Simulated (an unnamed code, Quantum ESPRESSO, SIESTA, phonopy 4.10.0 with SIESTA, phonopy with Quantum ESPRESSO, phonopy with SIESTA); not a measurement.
# Cs3In (Fm-3m): frozen phonons in the unit cell, part 2 of 2

Wanted: relaxed cell and Γ modes of Cs3In (Fm-3m), from more than one program.

Quantum ESPRESSO 7.5; DFT LDA, scalar-relativistic, plane waves, PseudoDojo norm-conserving pseudopotentials (first level; the others are named where they enter).

So far, highest optical zone-centre mode (no LO-TO term) (cm⁻¹): step 5 (force constants by phonopy, Quantum ESPRESSO LDA (own cell)) 58.0.

The structure was built from a prototype and need not be the compound's stable phase.

**7. Displaced cells, SIESTA LDA DZP (own cell)**

Level of this step: DFT LDA, numerical atomic orbitals (DZP), PseudoDojo norm-conserving pseudopotentials converted to PSML (SIESTA).

File forces.py:

```python
import os
import numpy as np
from ase.io import read, write
from ase.units import Rydberg
from ase.calculators.siesta import Siesta
from ase.calculators.siesta.parameters import Species
from glob import glob

def calculator(label):
    return Siesta(label='siesta', directory=label, command='mpirun -n 4 siesta < PREFIX.fdf > PREFIX.out', xc='PW92', basis_set='DZP',
                  energy_shift=0.005 * Rydberg, mesh_cutoff=800 * Rydberg, spin='non-polarized', pseudo_path=os.path.abspath('pseudo'), symlink_pseudos=True,
                  species=[Species(symbol=e, basis_set='DZP', pseudopotential=e + '.psml') for e in ['Cs', 'In']],
                  fdf_arguments={'kgrid.MonkhorstPack': ['8 0 0 0.0', '0 8 0 0.0', '0 0 8 0.0'], 'SCF.DM.Tolerance': 1e-6, 'MaxSCFIterations': 200, 'SCF.MustConverge': True,
                                 'ElectronicTemperature': '0.1 eV', 'SCF.Mixer.Weight': 0.2, 'SCF.Mixer.History': 8, 'Diag.ParallelOverK': True,
                                 'Grid.CellSampling': ['0.5 0.5 0.0', '0.5 0.0 0.5', '0.0 0.5 0.5']})

forces = []
for name in sorted(glob('POSCAR-*')):
    atoms = read(name, format='vasp')
    atoms.calc = calculator(name.replace('POSCAR', 'disp'))
    forces.append(atoms.get_forces())
    print(name, 'energy', round(atoms.get_potential_energy(), 6), 'eV  largest force', round(float(abs(forces[-1]).max()), 5), 'eV/A', flush=True)
np.save('forces.npy', np.array(forces))
```

File POSCAR:

```
Cs In
 1.0000000000000000
     0.0000000000000000    5.0328210000000002    5.0328209999999993
     5.0328210000000002    0.0000000000000000    5.0328209999999993
     5.0328210000000002    5.0328210000000002    0.0000000000000000
 Cs  In 
   3   1
Direct
  0.2500000000000000  0.2500000000000000  0.2500000000000000
  0.7500000000000001  0.7500000000000001  0.7499999999999999
  0.5000000000000000  0.5000000000000000  0.5000000000000000
  0.0000000000000000  0.0000000000000000 -0.0000000000000000
```

File displace.py:

```python
import phonopy
from phonopy.interface.calculator import read_crystal_structure, write_supercells_with_displacements

cell, info = read_crystal_structure('POSCAR', interface_mode='vasp')
ph = phonopy.Phonopy(cell, supercell_matrix=[1, 1, 1], primitive_matrix='P')
ph.generate_displacements(distance=0.01)
write_supercells_with_displacements('vasp', ph.supercell, ph.supercells_with_displacements)
ph.save('phonopy_disp.yaml')
print(len(ph.supercells_with_displacements), 'displaced supercells of', len(ph.supercell), 'atoms')
```

Run with:

```bash
> python displace.py
> python forces.py
```

Output:

```text
POSCAR-001 energy -3713.389841 eV  largest force 0.00647 eV/A
POSCAR-002 energy -3713.389856 eV  largest force 0.00413 eV/A
POSCAR-003 energy -3713.389866 eV  largest force 0.00291 eV/A
```

Hardware: 4 MPI ranks of Intel Xeon at 2.70GHz, shared host.

Numbers from this step:

| Quantity | Value |
| --- | --- |
| net force left over, by displaced cell | 1.00e-5, 1.00e-5, 9.00e-5 eV/Å |

The largest force components lie between 0.0029 and 0.0065 eV/Å; forces this small want a tight SCF.

**8. From forces to phonons, SIESTA LDA DZP (own cell)**

File phonons.py:

```python
import numpy as np
import phonopy

ph = phonopy.load('phonopy_disp.yaml', produce_fc=False, is_nac=False)
f = np.load('forces.npy')
ph.forces = f - f.mean(axis=1, keepdims=True)
ph.produce_force_constants()
ph.symmetrize_force_constants()
ph.run_qpoints([[0, 0, 0]])
print('THz', np.round(ph.qpoints.frequencies[0], 3))
ph.set_irreps([0, 0, 0], degeneracy_tolerance=0.05)
ph.show_irreps()
```

Run with:

```bash
> python phonons.py
```

Output:

```text
THz [-0.    -0.     0.     0.808  0.808  0.808  1.476  1.476  1.476  1.574
  1.574  1.574]

-------------------------------
  Irreducible representations
-------------------------------
q-point: [0. 0. 0.]
Point group: m-3m
Point group at q-point: m-3m

Original rotation matrices:

     1         2         3         4         5         6
 --------  --------  --------  --------  --------  --------
  1  0  0  -1  0  0   1  1  1  -1 -1 -1   0  1  0   0 -1  0
  0  1  0   0 -1  0   0  0 -1   0  0  1   1  0  0  -1  0  0
  0  0  1   0  0 -1  -1  0  0   1  0  0  -1 -1 -1   1  1  1

     7         8         9        10        11        12
 --------  --------  --------  --------  --------  --------
  0  0 -1   0  0  1  -1 -1 -1   1  1  1   0 -1  0   0  1  0
  1  1  1  -1 -1 -1   0  0  1   0  0 -1  -1  0  0   1  0  0
  0 -1  0   0  1  0   0  1  0   0 -1  0   0  0 -1   0  0  1

    13        14        15        16        17        18
 --------  --------  --------  --------  --------  --------
  0  0  1   0  0 -1  -1  0  0   1  0  0   0  0  1   0  0 -1
 -1 -1 -1   1  1  1   0 -1  0   0  1  0   1  0  0  -1  0  0
  1  0  0  -1  0  0   1  1  1  -1 -1 -1   0  1  0   0 -1  0

    19        20        21        22        23        24
 --------  --------  --------  --------  --------  --------
 -1  0  0   1  0  0  -1 -1 -1   1  1  1   0 -1  0   0  1  0
  1  1  1  -1 -1 -1   0  1  0   0 -1  0   0  0 -1   0  0  1
  0  0 -1   0  0  1   1  0  0  -1  0  0   1  1  1  -1 -1 -1

    25        26        27        28        29        30
 --------  --------  --------  --------  --------  --------
  0  1  0   0 -1  0   0  0 -1   0  0  1   1  0  0  -1  0  0
 -1 -1 -1   1  1  1   0 -1  0   0  1  0   0  0  1   0  0 -1
  0  0  1   0  0 -1  -1  0  0   1  0  0  -1 -1 -1   1  1  1

    31        32        33        34        35        36
 --------  --------  --------  --------  --------  --------
  1  1  1  -1 -1 -1   0  1  0   0 -1  0   0  0 -1   0  0  1
[...]
37        38        39        40        41        42
 --------  --------  --------  --------  --------  --------
[...]
43        44        45        46        47        48
 --------  --------  --------  --------  --------  --------
[...]
Transformation matrix:

 0.000  0.500  0.500
 0.500  0.000  0.500
 0.500  0.500  0.000

Rotation matrices after transformation matrix:

     E         i        C4        S4       C4^2       sgh
 --------  --------  --------  --------  --------  --------
[...]
C4        S4       C4^2       sgh       C2        sgd
 --------  --------  --------  --------  --------  --------
[...]
C4^2       sgh       C2        sgd       C3        S6
 --------  --------  --------  --------  --------  --------
[...]
C2        sgd       C3        S6        C4        S4
 --------  --------  --------  --------  --------  --------
[...]
C3        S6        C2        sgd       C3        S6
 --------  --------  --------  --------  --------  --------
[...]
C4        S4        C3        S6        C4        S4
 --------  --------  --------  --------  --------  --------
[...]
0  1  0   0 -1  0   0  0  1   0  0 -1   0  0  1   0  0 -1
  1  0  0  -1  0  0   1  0  0  -1  0  0   0 -1  0   0  1  0

    C3        S6        C2        sgd       C3        S6
 --------  --------  --------  --------  --------  --------
  0 -1  0   0  1  0  -1  0  0   1  0  0   0 -1  0   0  1  0
  0  0  1   0  0 -1   0  0  1   0  0 -1   0  0 -1   0  0  1
 -1  0  0   1  0  0   0  1  0   0 -1  0   1  0  0  -1  0  0

    C2        sgd       C3        S6        C4        S4
 --------  --------  --------  --------  --------  --------
 -1  0  0   1  0  0   0  1  0   0 -1  0   1  0  0  -1  0  0
  0  0 -1   0  0  1   0  0 -1   0  0  1   0  0 -1   0  0  1
  0 -1  0   0  1  0  -1  0  0   1  0  0   0  1  0   0 -1  0

Character table:

  1 (  -0.000): T1u
    ( 3,   0.0) ( 3, 180.0) ( 1,   0.0) ( 1, 180.0) ( 1, 180.0) ( 1,   0.0)
    ( 1,   0.0) ( 1, 180.0) ( 1, 180.0) ( 1,   0.0) ( 1, 180.0) ( 1,   0.0)
    ( 1, 180.0) ( 1,   0.0) ( 1, 180.0) ( 1,   0.0) ( 0,   0.0) ( 0,   0.0)
    ( 1, 180.0) ( 1,   0.0) ( 0,   0.0) ( 0,   0.0) ( 1,   0.0) ( 1, 180.0)
    ( 0,   0.0) ( 0,   0.0) ( 1, 180.0) ( 1,   0.0) ( 0,   0.0) ( 0,   0.0)
    ( 1,   0.0) ( 1, 180.0) ( 0,   0.0) ( 0,   0.0) ( 1,   0.0) ( 1, 180.0)
    ( 0,   0.0) ( 0,   0.0) ( 1, 180.0) ( 1,   0.0) ( 0,   0.0) ( 0,   0.0)
    ( 1, 180.0) ( 1,   0.0) ( 0,   0.0) ( 0,   0.0) ( 1,   0.0) ( 1, 180.0)

  4 (   0.808): T1u
    ( 3,   0.0) ( 3, 180.0) ( 1,   0.0) ( 1, 180.0) ( 1, 180.0) ( 1,   0.0)
    ( 1,   0.0) ( 1, 180.0) ( 1, 180.0) ( 1,   0.0) ( 1, 180.0) ( 1,   0.0)
    ( 1, 180.0) ( 1,   0.0) ( 1, 180.0) ( 1,   0.0) ( 0,   0.0) ( 0,   0.0)
    ( 1, 180.0) ( 1,   0.0) ( 0,   0.0) ( 0,   0.0) ( 1,   0.0) ( 1, 180.0)
    ( 0,   0.0) ( 0,   0.0) ( 1, 180.0) ( 1,   0.0) ( 0,   0.0) ( 0,   0.0)
    ( 1,   0.0) ( 1, 180.0) ( 0,   0.0) ( 0,   0.0) ( 1,   0.0) ( 1, 180.0)
    ( 0,   0.0) ( 0,   0.0) ( 1, 180.0) ( 1,   0.0) ( 0,   0.0) ( 0,   0.0)
    ( 1, 180.0) ( 1,   0.0) ( 0,   0.0) ( 0,   0.0) ( 1,   0.0) ( 1, 180.0)

  7 (   1.476): T2g
[...]
10 (   1.574): T1u
    ( 3,   0.0) ( 3, 180.0) ( 1,   0.0) ( 1, 180.0) ( 1, 180.0) ( 1,   0.0)
    ( 1,   0.0) ( 1, 180.0) ( 1, 180.0) ( 1,   0.0) ( 1, 180.0) ( 1,   0.0)
    ( 1, 180.0) ( 1,   0.0) ( 1, 180.0) ( 1,   0.0) ( 0,   0.0) ( 0,   0.0)
    ( 1, 180.0) ( 1,   0.0) ( 0,   0.0) ( 0,   0.0) ( 1,   0.0) ( 1, 180.0)
    ( 0,   0.0) ( 0,   0.0) ( 1, 180.0) ( 1,   0.0) ( 0,   0.0) ( 0,   0.0)
    ( 1,   0.0) ( 1, 180.0) ( 0,   0.0) ( 0,   0.0) ( 1,   0.0) ( 1, 180.0)
    ( 0,   0.0) ( 0,   0.0) ( 1, 180.0) ( 1,   0.0) ( 0,   0.0) ( 0,   0.0)
    ( 1, 180.0) ( 1,   0.0) ( 0,   0.0) ( 0,   0.0) ( 1,   0.0) ( 1, 180.0)
```

Numbers from this step:

| Quantity | Value |
| --- | --- |
| highest optical zone-centre mode (no LO-TO term) | 52.49 cm⁻¹ |
| lowest optical zone-centre mode | 26.97 cm⁻¹ |

No LO-TO term; unit eigenvectors of the mass-weighted matrix. The modes at Γ (shares of kinetic energy by element, %):

```csv
mode,frequency (cm⁻¹),symmetry,Cs %,In %
1,0.0,T1u,78,22
2,0.0,T1u,78,22
3,0.0,T1u,78,22
4,27.0,T1u,42,58
5,27.0,T1u,42,58
6,27.0,T1u,42,58
7,49.2,T2g,100,0
8,49.2,T2g,100,0
9,49.2,T2g,100,0
10,52.5,T1u,80,20
11,52.5,T1u,80,20
12,52.5,T1u,80,20
```

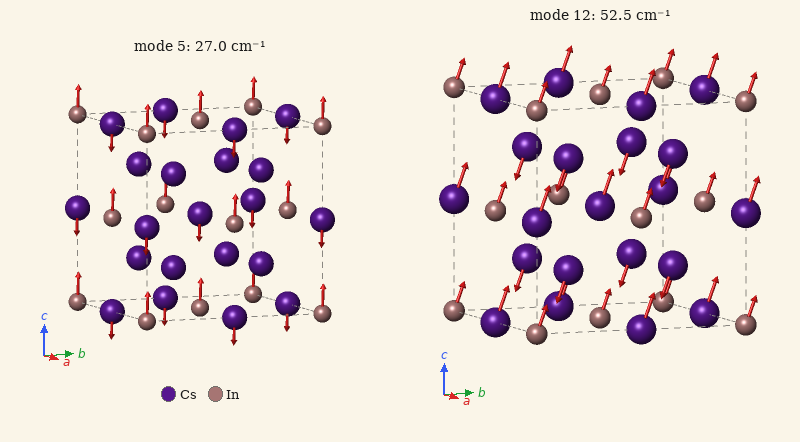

Displacement patterns of modes 5 and 12 at Γ; arrows are exaggerated. Some periodic images of atoms are drawn too.

The highest optical mode goes from 58 cm⁻¹ in the first level to 52 cm⁻¹, in a cell 28.3 % larger, which alone would push it that way.

**9. The two compared: Quantum ESPRESSO LDA PseudoDojo 62 (own cell) and SIESTA LDA DZP (own cell)**

Both runs label their modes, so like is set beside like.

The SIESTA run has an energy shift of 0.005 Ry.

Worked out from the results:

```
root-mean-square difference : 8.1 cm⁻¹
largest difference          : 12.91 cm⁻¹
```

Optical modes, paired by symmetry label. Frequencies side by side, by row:

```csv
q (reciprocal lattice),mode,Quantum ESPRESSO LDA PseudoDojo 62 (own cell) (cm⁻¹),SIESTA LDA DZP (own cell) (cm⁻¹)
0 0 0,4,39.88,26.97
0 0 0,5,39.88,26.97
0 0 0,6,39.88,26.97
0 0 0,7,48.92,49.22
0 0 0,8,48.92,49.22
0 0 0,9,48.92,49.22
0 0 0,10,57.98,52.49
0 0 0,11,57.98,52.49
0 0 0,12,57.98,52.49
```

The largest difference on the solved modes is 12.9 cm⁻¹, 22 % of the first level's highest frequency, on a mode that goes from 40 to 27 cm⁻¹. With one functional a miss of this size is no scatter between programs: it points to the atomic-orbital basis or the pseudopotentials of the second run.

**10. Forces on displaced atoms, SIESTA LDA TZP**

Strictly confined atomic orbitals (TZP) keep the basis small; forces then carry an error of the basis and a ripple from the real-space grid.

This step: DFT LDA, numerical atomic orbitals (TZP), PseudoDojo norm-conserving pseudopotentials converted to PSML (SIESTA 5.4.2).

forces.py, as its differences from that of step 7:

```diff
@@ -9,5 +9,5 @@
 def calculator(label):
-    return Siesta(label='siesta', directory=label, command='mpirun -n 4 siesta < PREFIX.fdf > PREFIX.out', xc='PW92', basis_set='DZP',
-                  energy_shift=0.005 * Rydberg, mesh_cutoff=800 * Rydberg, spin='non-polarized', pseudo_path=os.path.abspath('pseudo'), symlink_pseudos=True,
-                  species=[Species(symbol=e, basis_set='DZP', pseudopotential=e + '.psml') for e in ['Cs', 'In']],
+    return Siesta(label='siesta', directory=label, command='mpirun -n 4 siesta < PREFIX.fdf > PREFIX.out', xc='PW92', basis_set='TZP',
+                  energy_shift=0.01 * Rydberg, mesh_cutoff=800 * Rydberg, spin='non-polarized', pseudo_path=os.path.abspath('pseudo'), symlink_pseudos=True,
+                  species=[Species(symbol=e, basis_set='TZP', pseudopotential=e + '.psml') for e in ['Cs', 'In']],
                   fdf_arguments={'kgrid.MonkhorstPack': ['8 0 0 0.0', '0 8 0 0.0', '0 0 8 0.0'], 'SCF.DM.Tolerance': 1e-6, 'MaxSCFIterations': 200, 'SCF.MustConverge': True,
```

File POSCAR:

```
Cs In
 1.0000000000000000
     0.0000000000000000    4.6315255999999980    4.6315255999999989
     4.6315255999999971    0.0000000000000000    4.6315255999999989
     4.6315255999999971    4.6315255999999980    0.0000000000000000
 Cs  In 
   3   1
Direct
  0.2500000000000000  0.2500000000000000  0.2500000000000000
  0.7500000000000000  0.7499999999999999  0.7500000000000001
  0.5000000000000000  0.5000000000000000  0.5000000000000000
  0.0000000000000000 -0.0000000000000000  0.0000000000000000
```

displace.py is that of step 7.

Run with:

```bash
> python displace.py
> python forces.py
```

Output:

```text
POSCAR-001 energy -3711.960195 eV  largest force 0.01296 eV/A
POSCAR-002 energy -3711.960224 eV  largest force 0.00832 eV/A
POSCAR-003 energy -3711.960226 eV  largest force 0.00859 eV/A
```

Numbers from this step:

```yaml
net_force_left_over_by_displaced_cell: 9.00e-5, 4.00e-5, 3.50e-4 eV/Å
```

The largest force components lie between 0.0083 and 0.013 eV/Å.

**11. Force constants by phonopy, SIESTA LDA TZP**

phonons.py is that of step 8.

Run with:

```bash
> python phonons.py
```

Output:

```text
THz [-0.     0.     0.     1.464  1.464  1.464  2.072  2.072  2.072  2.252
  2.252  2.252]

-------------------------------
  Irreducible representations
-------------------------------
q-point: [0. 0. 0.]
Point group: m-3m
Point group at q-point: m-3m

Original rotation matrices:

     1         2         3         4         5         6
 --------  --------  --------  --------  --------  --------
  1  0  0  -1  0  0   1  1  1  -1 -1 -1   0  1  0   0 -1  0
  0  1  0   0 -1  0   0  0 -1   0  0  1   1  0  0  -1  0  0
  0  0  1   0  0 -1  -1  0  0   1  0  0  -1 -1 -1   1  1  1

     7         8         9        10        11        12
 --------  --------  --------  --------  --------  --------
[...]
13        14        15        16        17        18
 --------  --------  --------  --------  --------  --------
[...]
37        38        39        40        41        42
[...]
43        44        45        46        47        48
[...]
Transformation matrix:

 0.000  0.500  0.500
 0.500  0.000  0.500
 0.500  0.500  0.000
[...]
C4^2       sgh       C2        sgd       C3        S6
[...]
C2        sgd       C3        S6        C4        S4
[...]
C3        S6        C2        sgd       C3        S6
[...]
C4        S4        C3        S6        C4        S4
[...]
C3        S6        C2        sgd       C3        S6
 --------  --------  --------  --------  --------  --------
[...]
C2        sgd       C3        S6        C4        S4
 --------  --------  --------  --------  --------  --------
[...]
0  0 -1   0  0  1   0  0 -1   0  0  1   0  0 -1   0  0  1
  0 -1  0   0  1  0  -1  0  0   1  0  0   0  1  0   0 -1  0

Character table:

  1 (  -0.000): T1u
    ( 3,   0.0) ( 3, 180.0) ( 1,   0.0) ( 1, 180.0) ( 1, 180.0) ( 1,   0.0)
    ( 1,   0.0) ( 1, 180.0) ( 1, 180.0) ( 1,   0.0) ( 1, 180.0) ( 1,   0.0)
    ( 1, 180.0) ( 1,   0.0) ( 1, 180.0) ( 1,   0.0) ( 0,   0.0) ( 0,   0.0)
[...]
4 (   1.464): T1u
[...]
7 (   2.072): T2g
[...]
10 (   2.252): T1u
[...]
( 0,   0.0) ( 0,   0.0) ( 1, 180.0) ( 1,   0.0) ( 0,   0.0) ( 0,   0.0)
    ( 1, 180.0) ( 1,   0.0) ( 0,   0.0) ( 0,   0.0) ( 1,   0.0) ( 1, 180.0)
```

Numbers from this step:

```
highest optical zone-centre mode (no LO-TO term) : 75.12 cm⁻¹
lowest optical zone-centre mode                  : 48.83 cm⁻¹
```

No LO-TO term; unit eigenvectors of the mass-weighted matrix. The modes at Γ (shares of kinetic energy by element, %):

```csv
mode,frequency (cm⁻¹),symmetry,Cs %,In %
1,0.0,T1u,78,22
2,0.0,T1u,78,22
3,0.0,T1u,78,22
4,48.8,T1u,55,45
5,48.8,T1u,55,45
6,48.8,T1u,55,45
7,69.1,T2g,100,0
8,69.1,T2g,100,0
9,69.1,T2g,100,0
10,75.1,T1u,67,33
11,75.1,T1u,67,33
12,75.1,T1u,67,33
```

The highest optical mode goes from 58 cm⁻¹ in the first level to 75 cm⁻¹ in the same cell.

**12. Side by side: Quantum ESPRESSO LDA PseudoDojo 62 (own cell) and SIESTA LDA TZP**

The SIESTA run has an energy shift of 0.01 Ry.

Numbers from this step:

| Item | Value |
| --- | --- |
| root-mean-square difference | 16.14 cm⁻¹ |
| largest difference | 20.19 cm⁻¹ |

Optical modes, paired by symmetry label. Frequencies side by side, by row:

```csv
q (reciprocal lattice),mode,Quantum ESPRESSO LDA PseudoDojo 62 (own cell) (cm⁻¹),SIESTA LDA TZP (cm⁻¹)
0 0 0,4,39.88,48.83
0 0 0,5,39.88,48.83
0 0 0,6,39.88,48.83
0 0 0,7,48.92,69.11
0 0 0,8,48.92,69.11
0 0 0,9,48.92,69.11
0 0 0,10,57.98,75.12
0 0 0,11,57.98,75.12
0 0 0,12,57.98,75.12
```

The largest difference on the solved modes is 20.2 cm⁻¹, 35 % of the first level's highest frequency, on a mode that goes from 49 to 69 cm⁻¹. With one functional a miss of this size is no scatter between programs: it points to the atomic-orbital basis or the pseudopotentials of the second run.

**13. The ladder**

Results are set side by side.

Optical modes at the zone centre, no LO-TO term. Levels:

```csv
level,volume (Å³/atom),highest (cm⁻¹),median (cm⁻¹),lowest optical (cm⁻¹),imaginary modes
Quantum ESPRESSO LDA PseudoDojo 62 (own cell),49.67,58,48.9,39.9,0
SIESTA LDA DZP (own cell),63.74,52.5,49.2,27,0
SIESTA LDA TZP,49.67,75.1,69.1,48.8,0
```

The highest mode spans 52.5 to 75.1 cm⁻¹ over the rows.

**14. Outcome**

- space group after relaxation: Fm-3m
- highest and lowest optical mode, Quantum ESPRESSO LDA PseudoDojo 62 (own cell): 58 and 40 cm⁻¹
- highest and lowest optical mode, SIESTA LDA DZP (own cell): 52 and 27 cm⁻¹
- highest and lowest optical mode, SIESTA LDA TZP: 75 and 49 cm⁻¹
- highest optical zone-centre mode (no LO-TO term) (first level): 58.0 cm⁻¹

In words: With Quantum ESPRESSO LDA the optical modes of Cs3In at the zone centre run from 40 to 58 cm⁻¹, so it is stable at Γ. In the first level's cell, SIESTA LDA TZP misses Quantum ESPRESSO LDA PseudoDojo 62 by 28 % of its highest frequency (root mean square). Each in its own relaxed cell, SIESTA LDA DZP misses Quantum ESPRESSO LDA PseudoDojo 62 by 14 % of its highest frequency (root mean square). SIESTA LDA DZP (own cell) and SIESTA LDA TZP stand 37 % apart by the same measure. No row of the table has an imaginary mode at the zone centre; other wavevectors were not solved. These are harmonic frequencies at zero temperature: anharmonic shifts and linewidths and thermal expansion are left out. Spin-orbit coupling is left out, which can matter for the heavy elements here. In a metal the frequencies hang on the k mesh and the smearing, most of all near Kohn anomalies. The unnamed code's run uses PAW files made for PBE under another functional. The structure is a hypothetical one, built on a prototype. The electrons are smeared by 0.1 eV in the forces, which acts like an electron temperature; in a metal or semimetal, modes can move by several per cent with it and with the k mesh.

[Host names and launcher messages were left out of these logs when they were recorded.]

[Logs are printed without paths, hosts, clocks, repeated set-up lines and the standing remarks that a program may print on its own settings, such as how far it seeks lower states.]

[Hosts, paths, dates, database ids (printed as entryN), source tags and the programs' standing remarks are cut or masked in the printed files.]
